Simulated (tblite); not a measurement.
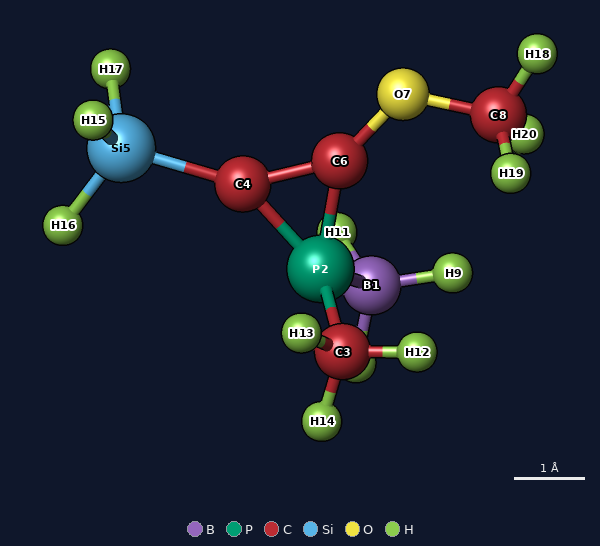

**Figure 1.** The starting structure (ball-and-stick view, seen at a tilt; atoms are numbered from 1 in the order of the input).

Geometry relaxation of C₄H₁₂BOPSi (part 1 of 3)

C₄H₁₂BOPSi, computed with GFN2-xTB geometry optimisation, gas phase (tblite 0.8.0).

Output:
```
step      E/eV     max force
  0    -655.93962    6.076
  1    -656.64973    3.194
  2    -656.82073    2.493
  3    -656.92299    0.741
  4    -657.01467    0.722
  5    -657.05013    0.634
  6    -657.07158    0.307
  7    -657.09139    0.348
  8    -657.11239    0.476
  9    -657.12952    0.359
 10    -657.14323    0.276
 11    -657.15543    0.277
 12    -657.16597    0.277
 13    -657.17412    0.241
 14    -657.18006    0.159
 15    -657.18451    0.145
 16    -657.18840    0.149
 17    -657.19193    0.119
 18    -657.19500    0.126
 19    -657.19763    0.112
 20    -657.19986    0.122
 21    -657.20179    0.094
 22    -657.20366    0.104
 23    -657.20543    0.100
 24    -657.20688    0.097
 25    -657.20807    0.089
 26    -657.20933    0.114
 27    -657.21099    0.123
 28    -657.21311    0.138
 29    -657.21526    0.109
 30    -657.21677    0.070
 31    -657.21763    0.069
 32    -657.21832    0.076
 33    -657.21904    0.079
 34    -657.21980    0.074
 35    -657.22067    0.078
 36    -657.22176    0.077
 37    -657.22310    0.082
 38    -657.22456    0.095
 39    -657.22589    0.091
 40    -657.22716    0.099
 41    -657.22876    0.104
 42    -657.23085    0.124
 43    -657.23302    0.120
 44    -657.23482    0.114
 45    -657.23630    0.086
 46    -657.23789    0.086
 47    -657.23983    0.105
 48    -657.24151    0.086
 49    -657.24237    0.053
 50    -657.24278    0.053
 51    -657.24321    0.063
 52    -657.24389    0.069
 53    -657.24471    0.080
 54    -657.24535    0.064
 55    -657.24581    0.051
 56    -657.24617    0.044
 57    -657.24660    0.047
 58    -657.24697    0.038
 59    -657.24725    0.032
 60    -657.24746    0.030
 61    -657.24771    0.048
 62    -657.24798    0.048
 63    -657.24821    0.028
 64    -657.24836    0.024
 65    -657.24846    0.020
 66    -657.24857    0.026
 67    -657.24867    0.021
 68    -657.24876    0.019
 69    -657.24884    0.018
 70    -657.24893    0.026
 71    -657.24905    0.033
 72    -657.24920    0.031
 73    -657.24935    0.026
 74    -657.24952    0.029
 75    -657.24972    0.039
 76    -657.24994    0.039
 77    -657.25013    0.029
 78    -657.25026    0.026
 79    -657.25037    0.025
 80    -657.25050    0.035
 81    -657.25066    0.042
 82    -657.25081    0.037
 83    -657.25090    0.024
 84    -657.25097    0.017
 85    -657.25102    0.016
 86    -657.25107    0.019
 87    -657.25111    0.017
 88    -657.25113    0.012
 89    -657.25116    0.015
 90    -657.25119    0.022
 91    -657.25125    0.035
 92    -657.25133    0.039
 93    -657.25140    0.027
 94    -657.25144    0.012
 95    -657.25146    0.012
 96    -657.25148    0.018
 97    -657.25152    0.022
 98    -657.25155    0.019
 99    -657.25158    0.010
```

Trajectory as extended XYZ (Å, eV, eV/Å), 24 of the 100 frames kept, from step=0 to step=99:
```
20
Properties=species:S:1:pos:R:3:forces:R:3 step=0 energy=-655.93962
B    -1.9253   -0.3731   -1.1421   -1.5000  -0.1550  -0.6480
P    -0.7188   -0.2176    0.2878   -4.4800  -4.0210  -0.8220
C    -0.4816   -1.5841    1.4804    0.0600  -0.3800   1.0050
C     0.0371    1.2572    0.6073    4.2870  -0.0700  -1.8420
Si   -0.0283    2.8745    1.4736   -0.0080   0.9930   0.1160
C     0.7734    0.3314   -0.2556    2.9720   2.5600   0.0910
O     1.9210    0.0897   -1.0114   -1.5080   1.3520   1.4610
C     2.0864   -1.1330   -1.7034   -0.8120  -0.5350   0.1030
H    -1.5071   -1.1507   -1.9378    0.3070  -0.2380   0.1140
H    -2.9884   -0.7539   -0.7263    0.1390  -0.0520   0.0560
H    -2.0753    0.6925   -1.6590    0.3020   0.1620   0.2350
H    -0.0717   -2.4636    0.9519   -0.2090   0.3690   0.2850
H     0.1965   -1.2635    2.2947   -0.2500  -0.3250  -0.3270
H    -1.4682   -1.8510    1.9148    0.5970   0.0680  -0.2440
H     1.1071    2.9971    2.3929    0.0160  -0.0690   0.0180
H    -1.2889    2.9827    2.2303    0.1670  -0.1230  -0.1160
H     0.0426    3.9551    0.4694   -0.0090  -0.1890   0.1400
H     3.0528   -1.1363   -2.2387   -0.4360   0.3440   0.4500
H     2.0627   -1.9850   -0.9873    0.0200   0.3540  -0.4010
H     1.2688   -1.2576   -2.4445    0.3440  -0.0440   0.3250
20
Properties=species:S:1:pos:R:3:forces:R:3 step=4 energy=-657.01467
B    -2.0197   -0.3919   -1.2186   -0.0880  -0.0710  -0.0620
P    -0.7803   -0.2771    0.2459    0.2360   0.3150  -0.1350
C    -0.4799   -1.6034    1.5094   -0.0460   0.2290  -0.1200
C     0.2011    1.2500    0.5582    0.2950  -0.6330  -0.1840
Si   -0.0137    2.8815    1.4580    0.1670   0.0070  -0.0130
C     0.8300    0.3658   -0.2449   -0.3530   0.1860   0.4090
O     1.9015    0.1374   -0.9767    0.4390  -0.0620  -0.2380
C     2.0475   -1.1105   -1.6746   -0.0800   0.0620   0.0540
H    -1.4955   -1.1735   -1.9395   -0.0780  -0.2040  -0.1850
H    -3.0152   -0.7695   -0.7213   -0.3610  -0.1370  -0.0690
H    -2.0568    0.7106   -1.6447    0.0000   0.1100  -0.0400
H    -0.0792   -2.4586    0.9733    0.0470  -0.1910   0.0920
H     0.1955   -1.2751    2.2914    0.0530  -0.0300   0.0580
H    -1.4522   -1.8616    1.9199    0.0040  -0.0950   0.1260
H     1.1084    2.9942    2.3964   -0.0010  -0.0050   0.0130
H    -1.2769    2.9689    2.2187    0.1980  -0.1860  -0.2020
H     0.0415    3.9546    0.4700   -0.0060   0.0360  -0.0490
H     3.0113   -1.1017   -2.1966   -0.1360   0.3350   0.2310
H     2.0573   -1.9711   -0.9965   -0.1510   0.1840   0.1260
H     1.2702   -1.2584   -2.4307   -0.1380   0.1500   0.1880
20
Properties=species:S:1:pos:R:3:forces:R:3 step=9 energy=-657.12952
B    -2.0572   -0.4130   -1.2433   -0.0380  -0.0370  -0.0770
P    -0.7702   -0.2670    0.2138    0.0200  -0.2940  -0.0140
C    -0.4804   -1.5869    1.4964    0.0450  -0.1570   0.0840
C     0.2507    1.2064    0.5895   -0.0850   0.2890   0.1960
Si    0.0388    2.8699    1.4338    0.0870  -0.0580  -0.0500
C     0.8641    0.3603   -0.2363   -0.0080  -0.1190  -0.0680
O     1.9402    0.1555   -0.9746   -0.1390   0.1450   0.2050
C     2.0317   -1.0886   -1.6576    0.0170   0.2120   0.1110
H    -1.5361   -1.2102   -1.9759   -0.1740   0.0890   0.0520
H    -3.0799   -0.7922   -0.7589    0.1430   0.0820  -0.1060
H    -2.0636    0.7107   -1.6548   -0.0730  -0.1880  -0.0430
H    -0.0791   -2.4768    1.0076    0.0030   0.0250  -0.0400
H     0.1985   -1.2790    2.2885    0.0220   0.1220  -0.0660
H    -1.4348   -1.8700    1.9398   -0.0390   0.1050  -0.0350
H     1.1213    2.9946    2.4057    0.1330   0.0350   0.0230
H    -1.2295    2.9107    2.1637   -0.0230  -0.1300  -0.0510
H     0.0441    3.9572    0.4565    0.0790  -0.0480  -0.0480
H     2.9959   -1.0298   -2.1573   -0.0110  -0.1970  -0.1170
H     2.0162   -1.9271   -0.9548    0.0200   0.0390  -0.0030
H     1.2241   -1.2138   -2.3848    0.0190   0.0850   0.0480
20
Properties=species:S:1:pos:R:3:forces:R:3 step=13 energy=-657.17412
B    -2.0677   -0.4270   -1.2538   -0.0140  -0.0020  -0.0290
P    -0.7601   -0.3047    0.1988   -0.0490   0.0950  -0.0260
C    -0.4735   -1.6000    1.5006   -0.0070   0.0260  -0.0230
C     0.2433    1.1916    0.6212   -0.1290  -0.1700  -0.1120
Si    0.0794    2.8658    1.4256   -0.0550   0.0300   0.1020
C     0.8601    0.3608   -0.2187   -0.0100   0.0810   0.1000
O     1.9463    0.1867   -0.9419    0.1050   0.0110  -0.0140
C     2.0307   -1.0496   -1.6354   -0.0170  -0.0120   0.0110
H    -1.5912   -1.2189   -1.9947    0.0830  -0.1460  -0.1190
H    -3.0912   -0.7885   -0.7955   -0.1080  -0.0320   0.1670
H    -2.0844    0.6774   -1.6758    0.0220   0.1310  -0.0770
H    -0.0753   -2.4901    1.0164    0.0130  -0.0850   0.0370
H     0.2066   -1.2549    2.2742    0.0400   0.0230  -0.0130
H    -1.4350   -1.8521    1.9440   -0.0140  -0.0030   0.0170
H     1.1554    3.0035    2.4111    0.0500   0.0340  -0.0700
H    -1.2064    2.8523    2.1228   -0.0290  -0.0100   0.0350
H     0.0656    3.9464    0.4389    0.1140  -0.0620  -0.0150
H     2.9863   -1.0329   -2.1620   -0.1150  -0.0400   0.0360
H     2.0001   -1.8897   -0.9325    0.0760   0.0370  -0.0210
H     1.2058   -1.1653   -2.3464    0.0440   0.0930   0.0140
20
Properties=species:S:1:pos:R:3:forces:R:3 step=17 energy=-657.19193
B    -2.0806   -0.4358   -1.2719   -0.0280  -0.0210  -0.0530
P    -0.7649   -0.3141    0.1842    0.0410  -0.0560  -0.0810
C    -0.4716   -1.6032    1.4978   -0.0140   0.0250  -0.0400
C     0.2161    1.1803    0.6255    0.0210   0.1120   0.0180
Si    0.0858    2.8611    1.4349   -0.0320  -0.0580  -0.0190
C     0.8639    0.3668   -0.2041   -0.0110  -0.0200  -0.0410
O     1.9596    0.2032   -0.9222   -0.0400  -0.0340   0.0710
C     2.0269   -1.0309   -1.6217    0.0160   0.0000  -0.0070
H    -1.6036   -1.2427   -2.0168   -0.0660   0.0460   0.0660
H    -3.1052   -0.7891   -0.7816    0.1000   0.0340  -0.0050
H    -2.0887    0.6787   -1.6969    0.0070  -0.1070   0.0010
H    -0.0742   -2.5062    1.0301   -0.0340   0.0280   0.0520
H     0.2148   -1.2416    2.2617   -0.0250  -0.0170  -0.0540
H    -1.4342   -1.8446    1.9483    0.0450  -0.0060   0.0160
H     1.1804    3.0136    2.3988   -0.0020  -0.0060  -0.0550
H    -1.2059    2.8286    2.1169   -0.0250   0.0600   0.0780
H     0.0989    3.9270    0.4302    0.0650  -0.0630   0.0200
H     2.9689   -1.0411   -2.1623    0.0830   0.0830  -0.0220
H     2.0069   -1.8717   -0.9241   -0.0300  -0.0290   0.0370
H     1.2014   -1.1275   -2.3300   -0.0710   0.0290   0.0170
20
Properties=species:S:1:pos:R:3:forces:R:3 step=22 energy=-657.20366
B    -2.0881   -0.4460   -1.2875    0.0490  -0.0080   0.0720
P    -0.7590   -0.3289    0.1547   -0.0510  -0.0180   0.0420
C    -0.4746   -1.5996    1.4869    0.0070  -0.0330   0.0260
C     0.1982    1.1794    0.6212   -0.0410  -0.0390   0.0010
Si    0.0781    2.8494    1.4440    0.0040  -0.0090  -0.0220
C     0.8609    0.3706   -0.2005    0.0710   0.0240  -0.0070
O     1.9697    0.2042   -0.8935    0.0540   0.0240   0.0070
C     2.0281   -1.0185   -1.6127    0.0010   0.0070   0.0120
H    -1.6292   -1.2581   -2.0235   -0.0160  -0.0870  -0.0550
H    -3.0961   -0.7830   -0.7681   -0.0580  -0.0170   0.0180
H    -2.0904    0.6581   -1.7183   -0.0030   0.0450  -0.0520
H    -0.0811   -2.5163    1.0473   -0.0110  -0.0040  -0.0420
H     0.2181   -1.2305    2.2395    0.0110   0.0360  -0.0150
H    -1.4277   -1.8379    1.9564   -0.0220   0.0430  -0.0120
H     1.1965    3.0161    2.3749   -0.0040  -0.0480   0.0300
H    -1.2096    2.8345    2.1380    0.0330   0.0690   0.0380
H     0.1408    3.8969    0.4268   -0.0250   0.0140  -0.0250
H     2.9682   -1.0208   -2.1618   -0.0220   0.0410   0.0190
H     2.0048   -1.8644   -0.9182    0.0060  -0.0260  -0.0480
H     1.1873   -1.0944   -2.3085    0.0200  -0.0150   0.0110
20
Properties=species:S:1:pos:R:3:forces:R:3 step=26 energy=-657.20933
B    -2.0843   -0.4541   -1.2856   -0.0730  -0.0260  -0.0830
P    -0.7566   -0.3394    0.1459    0.0360   0.0180  -0.0320
C    -0.4757   -1.6020    1.4850   -0.0040   0.0330  -0.0240
C     0.1843    1.1731    0.6183   -0.0050   0.0210   0.0260
Si    0.0749    2.8428    1.4439    0.0260   0.0350   0.0050
C     0.8651    0.3741   -0.1982   -0.0470  -0.0100   0.0680
O     1.9831    0.2065   -0.8752   -0.0420  -0.0200   0.0170
C     2.0305   -1.0093   -1.6057    0.0160   0.0010  -0.0140
H    -1.6504   -1.2800   -2.0311   -0.0180  -0.0050   0.0490
H    -3.0976   -0.7813   -0.7602    0.0120   0.0140  -0.0030
H    -2.0908    0.6478   -1.7374    0.0220  -0.0570   0.0260
H    -0.0883   -2.5219    1.0455   -0.0200   0.0030   0.0120
H     0.2225   -1.2174    2.2249    0.0050  -0.0290   0.0030
H    -1.4305   -1.8250    1.9588    0.0070   0.0110  -0.0010
H     1.2007    3.0026    2.3688   -0.0100  -0.0570   0.0210
H    -1.2023    2.8591    2.1604    0.0510   0.0410  -0.0100
H     0.1543    3.8841    0.4201   -0.0460   0.0070  -0.0110
H     2.9661   -0.9990   -2.1586    0.0280  -0.0200  -0.0300
H     2.0052   -1.8681   -0.9277    0.0500   0.0040   0.0050
H     1.1848   -1.0821   -2.2950    0.0100   0.0370  -0.0240
20
Properties=species:S:1:pos:R:3:forces:R:3 step=30 energy=-657.21677
B    -2.1001   -0.4757   -1.3033    0.0290  -0.0060   0.0620
P    -0.7530   -0.3515    0.1250   -0.0550   0.0290  -0.0280
C    -0.4781   -1.5976    1.4771   -0.0220   0.0170  -0.0120
C     0.1623    1.1701    0.6255    0.0300  -0.0310  -0.0360
Si    0.0818    2.8439    1.4422    0.0040   0.0260   0.0380
C     0.8676    0.3764   -0.1760   -0.0310  -0.0490  -0.0360
O     1.9921    0.2072   -0.8423    0.0090  -0.0270   0.0010
C     2.0381   -0.9948   -1.5993    0.0090   0.0170  -0.0040
H    -1.6867   -1.3220   -2.0319    0.0030  -0.0220   0.0130
H    -3.1047   -0.7763   -0.7493   -0.0260   0.0140  -0.0100
H    -2.0849    0.6204   -1.7612   -0.0080  -0.0200  -0.0300
H    -0.1068   -2.5281    1.0466   -0.0140  -0.0030   0.0190
H     0.2307   -1.2084    2.2041    0.0060  -0.0440   0.0110
H    -1.4317   -1.8004    1.9610   -0.0060  -0.0070   0.0180
H     1.2067    2.9616    2.3713    0.0550  -0.0080   0.0010
H    -1.1728    2.9091    2.1883   -0.0330   0.0110  -0.0120
H     0.1558    3.8709    0.4049   -0.0050   0.0240   0.0030
H     2.9699   -0.9716   -2.1618   -0.0220   0.0010   0.0090
H     2.0233   -1.8710   -0.9406    0.0310   0.0610  -0.0150
H     1.1854   -1.0516   -2.2834    0.0450   0.0170   0.0060
20
Properties=species:S:1:pos:R:3:forces:R:3 step=34 energy=-657.21980
B    -2.1016   -0.4849   -1.3001   -0.0380  -0.0030  -0.0360
P    -0.7606   -0.3507    0.1180    0.0210   0.0030   0.0710
C    -0.4837   -1.5937    1.4727   -0.0110  -0.0270   0.0270
C     0.1584    1.1682    0.6227   -0.0090   0.0400   0.0040
Si    0.0860    2.8453    1.4463    0.0110  -0.0410  -0.0150
C     0.8628    0.3697   -0.1755    0.0060   0.0380  -0.0100
O     1.9958    0.2045   -0.8292   -0.0020   0.0340  -0.0040
C     2.0443   -0.9866   -1.5987    0.0190   0.0030  -0.0040
H    -1.6990   -1.3406   -2.0262    0.0060  -0.0130   0.0460
H    -3.1119   -0.7710   -0.7474   -0.0120   0.0090  -0.0030
H    -2.0842    0.6047   -1.7756   -0.0020  -0.0210  -0.0180
H    -0.1178   -2.5296    1.0496   -0.0290  -0.0050  -0.0250
H     0.2334   -1.2143    2.1975   -0.0110   0.0020  -0.0070
H    -1.4336   -1.7925    1.9651   -0.0220   0.0000   0.0140
H     1.2195    2.9450    2.3715    0.0070   0.0050  -0.0360
H    -1.1686    2.9302    2.1954    0.0120  -0.0130  -0.0300
H     0.1547    3.8705    0.4027    0.0120  -0.0090   0.0490
H     2.9720   -0.9611   -2.1642    0.0440   0.0320  -0.0150
H     2.0367   -1.8643   -0.9463    0.0050  -0.0300   0.0110
H     1.1924   -1.0380   -2.2814   -0.0080  -0.0040  -0.0180
20
Properties=species:S:1:pos:R:3:forces:R:3 step=39 energy=-657.22589
B    -2.1214   -0.5079   -1.3034    0.0340   0.0050   0.0400
P    -0.7740   -0.3465    0.1240   -0.0120  -0.0260  -0.0860
C    -0.5028   -1.5968    1.4761   -0.0010   0.0270  -0.0170
C     0.1479    1.1728    0.6159   -0.0260  -0.0350   0.0240
Si    0.1015    2.8380    1.4533   -0.0060   0.0490  -0.0010
C     0.8546    0.3719   -0.1774   -0.0010  -0.0170   0.0340
O     2.0027    0.2123   -0.8069   -0.0400   0.0040  -0.0430
C     2.0668   -0.9648   -1.5990   -0.0080   0.0070  -0.0050
H    -1.7236   -1.3960   -1.9898    0.0070  -0.0360   0.0360
H    -3.1385   -0.7548   -0.7455    0.0000  -0.0010   0.0070
H    -2.0840    0.5596   -1.8213    0.0080   0.0120  -0.0150
H    -0.1606   -2.5378    1.0435   -0.0470   0.0090  -0.0110
H     0.2360   -1.2284    2.1837   -0.0100  -0.0110   0.0300
H    -1.4494   -1.7754    1.9844    0.0180   0.0010  -0.0010
H     1.2551    2.9104    2.3532    0.0000   0.0140   0.0060
H    -1.1513    2.9655    2.1952    0.0020  -0.0600   0.0350
H     0.1619    3.8686    0.4206    0.0520   0.0520  -0.0310
H     2.9924   -0.9167   -2.1703   -0.0100   0.0270   0.0440
H     2.0701   -1.8546   -0.9597    0.0100   0.0180  -0.0450
H     1.2114   -1.0088   -2.2797    0.0280  -0.0400  -0.0010
20
Properties=species:S:1:pos:R:3:forces:R:3 step=43 energy=-657.23302
B    -2.1355   -0.5313   -1.2991    0.0100  -0.0240  -0.0250
P    -0.7868   -0.3492    0.1121   -0.0130   0.0060   0.1190
C    -0.5267   -1.5935    1.4755   -0.0190  -0.0060  -0.0250
C     0.1254    1.1720    0.6163    0.0090   0.0370   0.0150
Si    0.1156    2.8418    1.4581    0.0170  -0.0630  -0.0850
C     0.8426    0.3716   -0.1701   -0.0030  -0.0250  -0.0190
O     1.9944    0.2255   -0.7973    0.0020   0.0520   0.0480
C     2.0908   -0.9381   -1.6024   -0.0300   0.0310   0.0010
H    -1.7483   -1.4682   -1.9281   -0.0260  -0.0010  -0.0050
H    -3.1632   -0.7343   -0.7405    0.0300   0.0110   0.0220
H    -2.0798    0.5068   -1.8770    0.0310  -0.0460   0.0170
H    -0.2276   -2.5439    1.0296    0.0100   0.0240   0.0350
H     0.2327   -1.2480    2.1763   -0.0300  -0.0320  -0.0760
H    -1.4642   -1.7551    2.0066   -0.0080   0.0500  -0.0390
H     1.2924    2.8791    2.3292   -0.0190   0.0240   0.0370
H    -1.1303    2.9815    2.2076    0.0050  -0.0460   0.0560
H     0.1924    3.8832    0.4359    0.0340   0.0290  -0.0290
H     3.0184   -0.8533   -2.1637    0.0110   0.0110  -0.0070
H     2.1118   -1.8423   -0.9884    0.0260  -0.0050   0.0640
H     1.2406   -0.9938   -2.2836   -0.0370  -0.0280  -0.1030
20
Properties=species:S:1:pos:R:3:forces:R:3 step=47 energy=-657.23983
B    -2.1462   -0.5588   -1.2970    0.0120  -0.0190   0.0280
P    -0.8048   -0.3465    0.1201   -0.0340   0.0410  -0.0700
C    -0.5527   -1.5930    1.4715   -0.0110  -0.0220   0.0230
C     0.1110    1.1717    0.6196    0.0280  -0.0040  -0.0240
Si    0.1351    2.8410    1.4494   -0.0120   0.0690   0.0750
C     0.8279    0.3676   -0.1638   -0.0130   0.0170  -0.0150
O     1.9847    0.2442   -0.7853   -0.0300  -0.0700  -0.0720
C     2.1062   -0.9085   -1.6062    0.0220  -0.0310  -0.0120
H    -1.7774   -1.5337   -1.8756   -0.0050  -0.0080  -0.0100
H    -3.1802   -0.7135   -0.7349    0.0150   0.0070   0.0200
H    -2.0685    0.4483   -1.9225    0.0390  -0.0260   0.0120
H    -0.2841   -2.5490    1.0240   -0.0040  -0.0460  -0.0130
H     0.2271   -1.2718    2.1565    0.0380   0.0190   0.0080
H    -1.4835   -1.7255    2.0187   -0.0560   0.0140  -0.0040
H     1.3203    2.8602    2.3167   -0.0640   0.0220  -0.0050
H    -1.1034    2.9741    2.2221    0.0750  -0.0120  -0.0090
H     0.2277    3.9024    0.4432    0.0010  -0.0530   0.0130
H     3.0389   -0.7957   -2.1575   -0.0390   0.0090   0.0020
H     2.1527   -1.8202   -0.9987   -0.0250   0.0720  -0.0040
H     1.2642   -0.9827   -2.3035    0.0620   0.0210   0.0560
```

Time and hardware: the GFN2-xTB geometry optimisation behind this (20 atoms in its input) took 1.1 s of wall time on one thread of Intel Xeon Platinum 8488C, with a peak memory of 0.18 GiB. The host was shared with other jobs.
